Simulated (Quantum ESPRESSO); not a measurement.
# Dipole at the next field: H-GeGe-H chair, 1 layer

How the rows were computed: Quantum ESPRESSO 7.5, PBE, GBRV ultrasoft; sawtooth field along the normal with dipole correction, ions clamped, threshold 1e-9 Ry; cell area 14.353 Å².

```
field (V/Å)  dipole (e Å a cell)
          0              0.00000
        0.1              0.03017
        0.2              0.06036
```

**Question.** What is the dipole at 0.4 V/Å, and what electrostatic thickness 4πα/A follows from the rows?

**Worked estimate.** The slope is (0.06036 − (0.00000))/0.2 = 0.3018 e Å²/V, so 4πα/A = 180.95 × 0.3018/14.353 = 3.80 Å. Linear response gives p = 0.00000 + 0.3018 × (0.4) = 0.12072 e Å; a parabola through the three rows gives 0.12080.

**Check.** p = 0.12088 e Å. The line misses by 0.1 % of the induced dipole and the parabola by 0.1 %. The response is linear over this range.

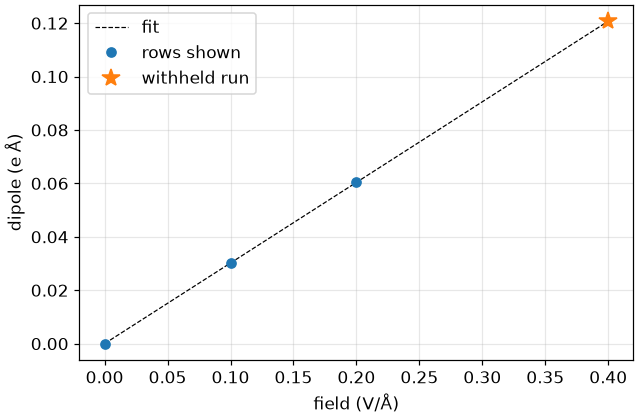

The rows shown, the fit and the withheld run.

**Limits.** Electrons alone respond; local and semilocal functionals tend to overscreen.

Wall times in the study that this comes from, which may hold more runs than are used here (Quantum ESPRESSO's pw.x, SCF, PBE, GeH, 4 atoms, k-mesh 12×12×1, cutoff 40 Ry): 4 runs, 43 to 58 s each, on 4 MPI ranks of Arm Neoverse V1, shared host.

[Logs are printed without paths, hosts, clocks, repeated set-up lines and the standing remarks that a program may print on its own settings, such as how far it seeks lower states.]
